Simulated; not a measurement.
Run report: WH$_{4}$ClO$_{3}$F$_{2}$, geometry relaxation (part 1 of 2)

The run: geometry relaxation of WH$_{4}$ClO$_{3}$F$_{2}$, multiplicity 2. Method and program: UKS PBE/def2-SVP.

The input holds or restrains some coordinates. It belongs to a series of runs on one base structure; here: pulled along the bonds that form and break, towards end B. Figures and captions count atoms from 1; the log counts them from 0 in places.

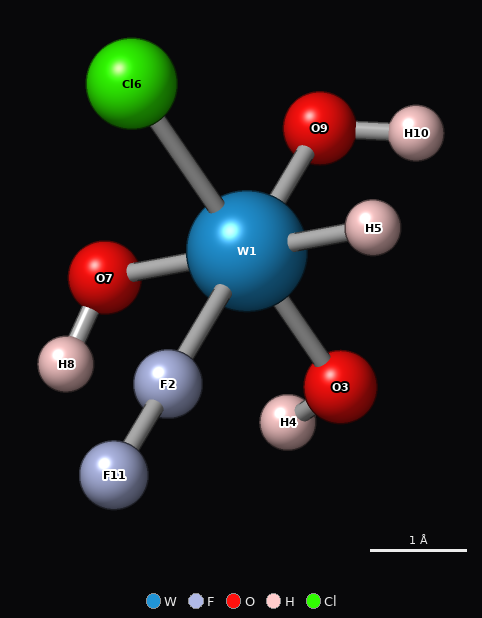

Fig. 1: The starting structure (ball-and-stick view, seen at a tilt; atoms are numbered from 1 in the order of the input). Sticks mark near contacts. Bond lengths as drawn: Cl–W 2.39 Å, F–F 1.44 Å, F–W 2.10 Å, H–O 1.01 Å, H–W 1.72 Å and O–W 1.94 Å.

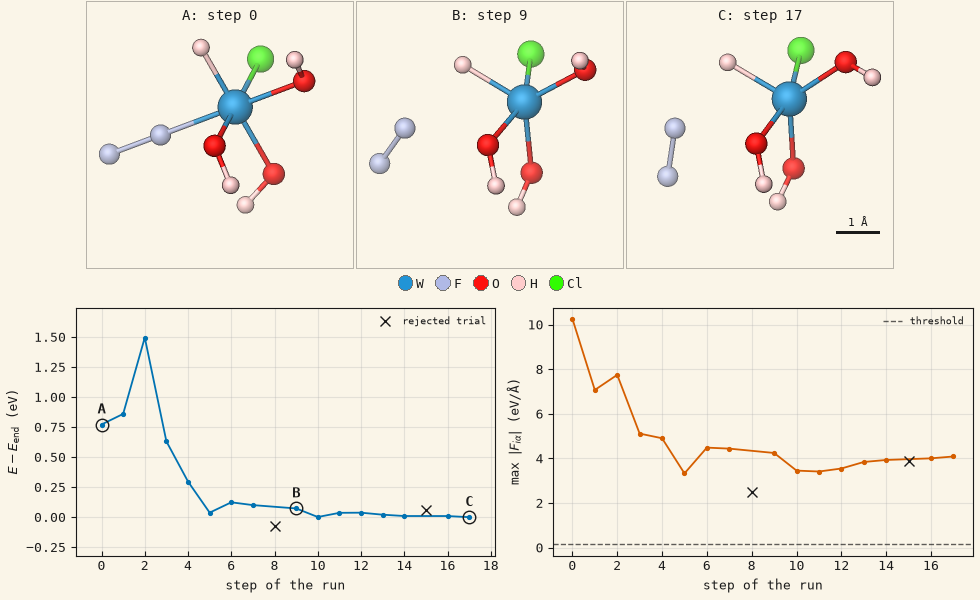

Fig. 2: Frames of the restrained relaxation (ball-and-stick view, seen at a tilt) above the curves, on which the letters mark them (the first geometry is step 0 here and step 1 in the log).

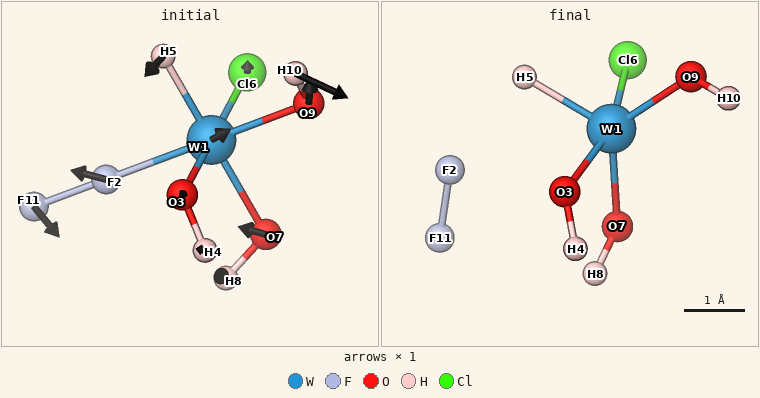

Fig. 3: Before (left) and after (right) the restrained relaxation, at one scale (ball-and-stick view, seen at a tilt). The black arrows give the displacements, at true length. The largest move after the best rigid fit is that of H10, 0.99 Å. By element the largest moves are H 0.99 Å, F 0.70 Å, O 0.55 Å, W 0.41 Å, Cl 0.23 Å. Among the contacts that change: W1–F2 2.100 → 3.051 Å, F2–F11 1.440 → 1.309 Å, W1–O9 1.940 → 1.866 Å, W1–Cl6 2.390 → 2.345 Å. Bonds break: W1–F2 (2.10 → 3.05 Å). Among the angles that change: H5–W1–O7 180.0° → 121.5°, O7–W1–O9 90.0° → 128.8°, H5–W1–O9 90.0° → 109.7°. After 17 geometry steps the energy has fallen by 0.772 eV. Largest force component: 10 eV/Å at the start, 4.1 eV/Å at the end. The line search rejected the trial steps at points 8, 15 (counted from 0) and went back. (Atoms are counted from 1 in the order of the input.)

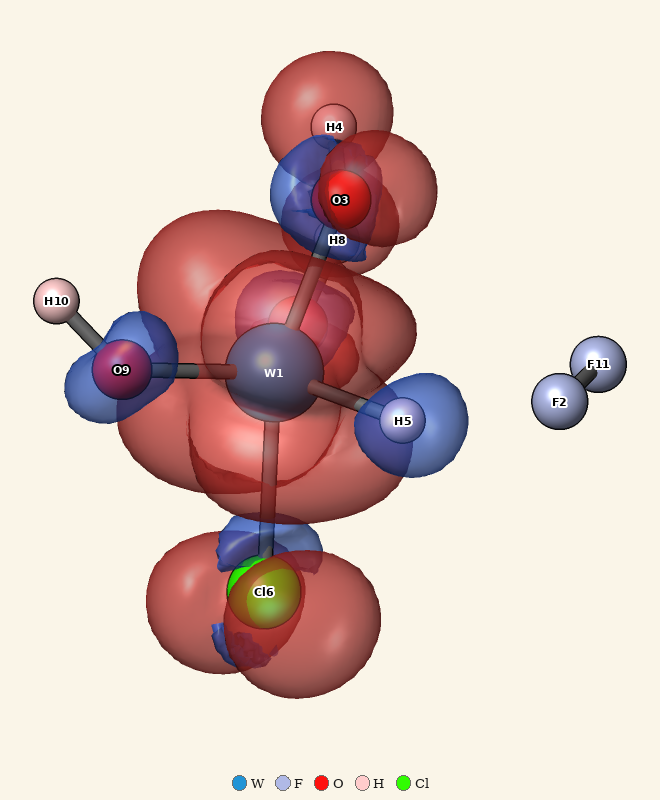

Fig. 4: Isosurfaces of the spin density at +0.006 (red) and −0.006 e/Å³ (blue), seen at a tilt. The unpaired spin (1 electron) lies mostly on W1 (about 0.8) and Cl6 (about 0.1), in electrons by Hirshfeld's partition.

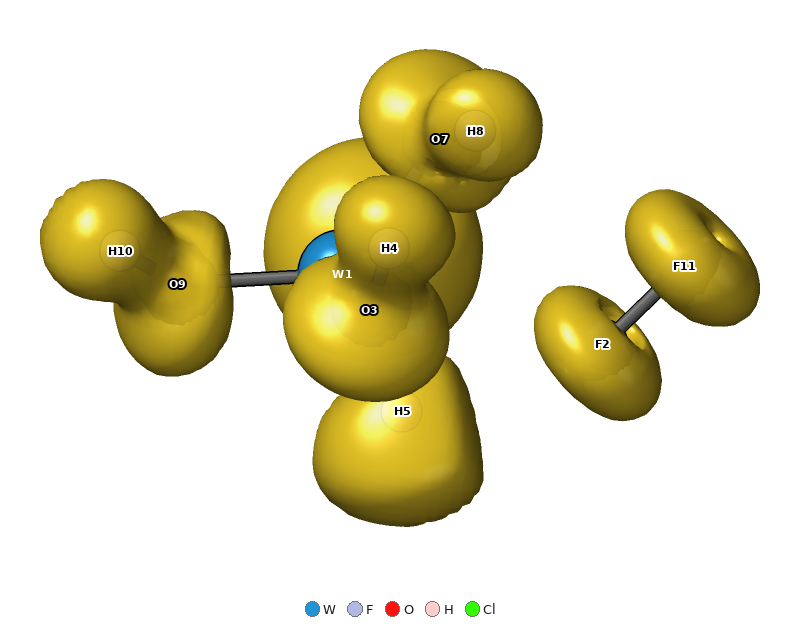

Fig. 5: Isosurface of the electron localisation function at 0.75 (yellow), seen from the side. Only the valence region is drawn (cores and ρ < 0.01 e/Å³ removed). Profiles from the grid: W1···F2 (3.05 Å): the ELF is only about 0 between them. F–F (1.31 Å): the ELF peaks at about 0.70 between the atoms.

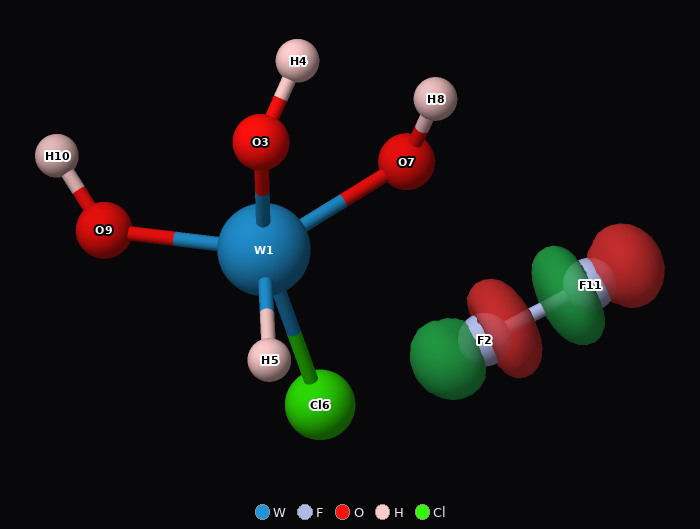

Fig. 6: The LUMO (α) at ±0.3 Å⁻³ᐟ² (green and red are the two phases), seen at a tilt. By Hirshfeld shares it lies mainly on F11 (45 %) and F2 (45 %). Its energy is −3.39 eV.

The input and output of the run follow.

The input
```yaml
crystal:
  periodic: [false, false, false]
  atoms:
    - { symbol: W, position_ang: [0.0, 0.0, 0.0] }
    - { symbol: F, position_ang: [0.0, 0.0, 2.1] }
    - { symbol: O, position_ang: [1.94, 0.0, 0.0] }
    - { symbol: H, position_ang: [2.2771, -0.9519, -0.0197] }
    - { symbol: H, position_ang: [0.0, 1.72, 0.0] }
    - { symbol: Cl, position_ang: [-2.39, 0.0, 0.0] }
    - { symbol: O, position_ang: [0.0, -1.94, 0.0] }
    - { symbol: H, position_ang: [0.3816, -2.2771, 0.8723] }
    - { symbol: O, position_ang: [0.0, 0.0, -1.94] }
    - { symbol: H, position_ang: [0.5278, 0.7924, -2.2771] }
    - { symbol: F, position_ang: [0.0, 0.0, 3.54] }
magnetization:
  spin_polarized: true
  initial_magnetization: 1
basis:
  gaussian: { orbitals: def2-SVP }
hamiltonian:
  xc: pbe
relax:
  f_tol: 0.15
  max_steps: 25
  restrain:
    - { distance: [1, 10], at: 1.14, k: 30.0 }
    - { distance: [0, 1], at: 3.05, k: 30.0 }
output:
  orbitals: {}
```

Launch command:
```bash
dft run input.yaml --threads 4 --pin off --max-ram 5120MiB --backend cpu --events-out ev --progress --plain --runs-dir out
```

Output
```
The last accepted step is kept in [file] (removed where the run ends without a failure and the disk answers)
Engine: dft, aarch64-unknown-linux-gnu
Functional definition: PBE
  parameter kappa = 0.804
  parameter beta = 0.06672455060314922
  exchange = pbe_x(kappa = kappa, mu = beta*pi^2/3)
  correlation = pbe_c(beta = beta)
1459 factors; their error is unknown
mean field evaluation 1: about -25936.8320 eV, gradient 7.4e1 eV
mean field evaluation 2: about -25593.8305 eV, gradient 2.6e2 eV
mean field evaluation 4: about -25724.9077 eV, gradient 1.9e2 eV
mean field evaluation 8: about -25957.3488 eV, gradient 9.8e0 eV
mean field evaluation 16: about -25957.8459 eV, gradient 8.5e-2 eV
mean field evaluation 32: about -25957.7734 eV, gradient 4.2e-5 eV
mean field evaluation 64: about -25951.5928 eV, gradient 1.6e1 eV
mean field evaluation 96: about -25957.6779 eV, gradient 1.0e0 eV
mean field -25957.77337786 eV, -953.9305768256 hartree, gradient 1.5e-5 eV, S^2 0.755248; 6 other end points of the search recorded, 0 dependent functions left out
the calculation of the forces begins
reference -25957.77345103 eV, -953.9305795145 hartree; 39, 38 occupied and 101, 102 virtual orbitals, 1459 factors
relax step   1: F+E_penalty+E_count = -25957.77337786 eV  Δ(F+E_penalty+E_count) = +0.000e0 eV  max|allowed force component| = 1.026e1 eV/Å  E_restraint = 14.88750000 eV  max|allowed force component, restraints' pulls added| = 3.117e1 eV/Å  Δτ_max = 0.0000 Å  (292 SCF iters, accepted)
  distance F 1 - F 10 = 1.4400 Å
  distance W 0 - F 1 = 2.1000 Å
these checks for a lower state are left out or cut short: starts, cluster_reference, orbital_swaps, neighbouring_geometries, increment
1459 factors; their error is unknown
mean field evaluation 128: about -25957.6853 eV, gradient 3.3e-5 eV
mean field -25957.68525092 eV, -953.9273382202 hartree, gradient 6.0e-6 eV, S^2 0.754338; 0 other end points of the search recorded, 0 dependent functions left out
[... from here on the field's lines of each further geometry are left out, up to the last ...]
relax step   2: F+E_penalty+E_count = -25957.68525092 eV  Δ(F+E_penalty+E_count) = +8.813e-2 eV  max|allowed force component| = 7.070e0 eV/Å  E_restraint = 6.65341347 eV  max|allowed force component, restraints' pulls added| = 1.888e1 eV/Å  Δτ_max = 0.1949 Å  (73 SCF iters, accepted)
relax step   3: F+E_penalty+E_count = -25957.04949894 eV  Δ(F+E_penalty+E_count) = +6.358e-1 eV  max|allowed force component| = 7.748e0 eV/Å  E_restraint = 1.20988828 eV  max|allowed force component, restraints' pulls added| = 4.894e0 eV/Å  Δτ_max = 0.1947 Å  (66 SCF iters, accepted)
relax step   4: F+E_penalty+E_count = -25957.91401733 eV  Δ(F+E_penalty+E_count) = -8.645e-1 eV  max|allowed force component| = 5.115e0 eV/Å  E_restraint = 0.42333919 eV  max|allowed force component, restraints' pulls added| = 1.941e0 eV/Å  Δτ_max = 0.1996 Å  (46 SCF iters, accepted)
relax step   5: F+E_penalty+E_count = -25958.24875745 eV  Δ(F+E_penalty+E_count) = -3.347e-1 eV  max|allowed force component| = 4.905e0 eV/Å  E_restraint = 0.46391915 eV  max|allowed force component, restraints' pulls added| = 4.628e-1 eV/Å  Δτ_max = 0.1948 Å  (51 SCF iters, accepted)
relax step   6: F+E_penalty+E_count = -25958.50724338 eV  Δ(F+E_penalty+E_count) = -2.585e-1 eV  max|allowed force component| = 3.329e0 eV/Å  E_restraint = 0.67859955 eV  max|allowed force component, restraints' pulls added| = 2.568e0 eV/Å  Δτ_max = 0.1925 Å  (43 SCF iters, accepted)
relax step   7: F+E_penalty+E_count = -25958.42124643 eV  Δ(F+E_penalty+E_count) = +8.600e-2 eV  max|allowed force component| = 4.485e0 eV/Å  E_restraint = 0.47529107 eV  max|allowed force component, restraints' pulls added| = 6.997e-1 eV/Å  Δτ_max = 0.1358 Å  (45 SCF iters, accepted)
relax step   8: F+E_penalty+E_count = -25958.44448866 eV  Δ(F+E_penalty+E_count) = -2.324e-2 eV  max|allowed force component| = 4.440e0 eV/Å  E_restraint = 0.44133091 eV  max|allowed force component, restraints' pulls added| = 2.643e-1 eV/Å  Δτ_max = 0.1277 Å  (41 SCF iters, accepted)
relax step   9: F+E_penalty+E_count = -25958.61440128 eV  Δ(F+E_penalty+E_count) = -1.699e-1 eV  max|allowed force component| = 2.475e0 eV/Å  E_restraint = 0.65063160 eV  max|allowed force component, restraints' pulls added| = 2.273e0 eV/Å  Δτ_max = 0.1949 Å  (43 SCF iters, rejected (line search))
relax step  10: F+E_penalty+E_count = -25958.47232723 eV  Δ(F+E_penalty+E_count) = -2.784e-2 eV  max|allowed force component| = 4.245e0 eV/Å  E_restraint = 0.45096000 eV  max|allowed force component, restraints' pulls added| = 1.818e-1 eV/Å  Δτ_max = 0.0974 Å  (35 SCF iters, accepted)
relax step  11: F+E_penalty+E_count = -25958.54359202 eV  Δ(F+E_penalty+E_count) = -7.126e-2 eV  max|allowed force component| = 3.455e0 eV/Å  E_restraint = 0.51510043 eV  max|allowed force component, restraints' pulls added| = 9.402e-1 eV/Å  Δτ_max = 0.0963 Å  (41 SCF iters, accepted)
relax step  12: F+E_penalty+E_count = -25958.50880809 eV  Δ(F+E_penalty+E_count) = +3.478e-2 eV  max|allowed force component| = 3.413e0 eV/Å  E_restraint = 0.46679958 eV  max|allowed force component, restraints' pulls added| = 4.241e-1 eV/Å  Δτ_max = 0.1500 Å  (43 SCF iters, accepted)
relax step  13: F+E_penalty+E_count = -25958.50761581 eV  Δ(F+E_penalty+E_count) = +1.192e-3 eV  max|allowed force component| = 3.548e0 eV/Å  E_restraint = 0.43809613 eV  max|allowed force component, restraints' pulls added| = 3.957e-1 eV/Å  Δτ_max = 0.1999 Å  (42 SCF iters, accepted)
relax step  14: F+E_penalty+E_count = -25958.52428877 eV  Δ(F+E_penalty+E_count) = -1.667e-2 eV  max|allowed force component| = 3.841e0 eV/Å  E_restraint = 0.43202650 eV  max|allowed force component, restraints' pulls added| = 2.208e-1 eV/Å  Δτ_max = 0.1991 Å  (41 SCF iters, accepted)
relax step  15: F+E_penalty+E_count = -25958.53534632 eV  Δ(F+E_penalty+E_count) = -1.106e-2 eV  max|allowed force component| = 3.931e0 eV/Å  E_restraint = 0.43296359 eV  max|allowed force component, restraints' pulls added| = 1.395e-1 eV/Å  Δτ_max = 0.0754 Å  (37 SCF iters, accepted)
relax step  16: F+E_penalty+E_count = -25958.48382270 eV  Δ(F+E_penalty+E_count) = +5.152e-2 eV  max|allowed force component| = 3.903e0 eV/Å  E_restraint = 0.45299080 eV  max|allowed force component, restraints' pulls added| = 1.688e0 eV/Å  Δτ_max = 0.1950 Å  (41 SCF iters, rejected (line search))
relax step  17: F+E_penalty+E_count = -25958.53561600 eV  Δ(F+E_penalty+E_count) = -2.697e-4 eV  max|allowed force component| = 4.005e0 eV/Å  E_restraint = 0.42840300 eV  max|allowed force component, restraints' pulls added| = 1.669e-1 eV/Å  Δτ_max = 0.0679 Å  (38 SCF iters, accepted)
the calculation of the forces begins
reference -25958.54507319 eV, -953.9589361060 hartree; 39, 38 occupied and 101, 102 virtual orbitals, 1459 factors
relax step  18: F+E_penalty+E_count = -25958.54500308 eV  Δ(F+E_penalty+E_count) = -9.387e-3 eV  max|allowed force component| = 4.088e0 eV/Å  E_restraint = 0.42940364 eV  max|allowed force component, restraints' pulls added| = 1.101e-1 eV/Å  Δτ_max = 0.0999 Å  (37 SCF iters, accepted)
  distance F 1 - F 10 = 1.3092 Å
  distance W 0 - F 1 = 3.0508 Å
1459 factors; their error is unknown
mean field evaluation 288: about -25958.5450 eV, gradient 4.9e-4 eV
mean field -25958.54500308 eV, -953.9589335293 hartree, gradient 5.3e-5 eV, S^2 0.753919; 4 other end points of the search recorded, 0 dependent functions left out
the calculation of the forces begins
reference -25958.54507319 eV, -953.9589361060 hartree; 39, 38 occupied and 101, 102 virtual orbitals, 1459 factors
Total energy: -25958.54507319 eV, -953.9589361060 hartree
Atom 0 at    -0.070738     0.039264    -0.396516 Å, force     0.020585     0.002724    -0.062958 eV/Å
Atom 1 at    -0.073133     0.350878     2.638375 Å, force    -0.273769     4.087719    -2.880053 eV/Å
Atom 2 at     1.832916     0.002995    -0.008562 Å, force    -0.025285     0.000494     0.008597 eV/Å
Atom 3 at     2.331686    -0.836280     0.099371 Å, force    -0.018887    -0.001625    -0.001781 eV/Å
Atom 4 at    -0.011259     1.481696     0.515558 Å, force    -0.012275    -0.003926     0.006854 eV/Å
Atom 5 at    -2.394388     0.194467    -0.125533 Å, force     0.009293    -0.008617    -0.004193 eV/Å
Atom 6 at    -0.128153    -1.678626     0.450428 Å, force    -0.001687     0.048667    -0.004414 eV/Å
Atom 7 at     0.712370    -2.007504     0.832440 Å, force     0.016452    -0.025986    -0.003009 eV/Å
Atom 8 at    -0.013352     0.443401    -2.217666 Å, force     0.110143    -0.061040    -0.049329 eV/Å
Atom 9 at     0.551623     0.061012    -2.917435 Å, force    -0.099308     0.041856     0.039351 eV/Å
Atom 10 at    -0.001072    -0.707904     3.405039 Å, force     0.274737    -4.080266     2.950936 eV/Å
Dipole moment:     0.835022    -0.483999    -0.314413 e Å
```

Time and hardware: the PBE/def2-SVP relaxation behind this (11 atoms in its input) needed 94 s of wall time on 4 threads of Arm Neoverse V1, with a peak memory of 0.43 GiB. The host was shared, and the program was a development build.
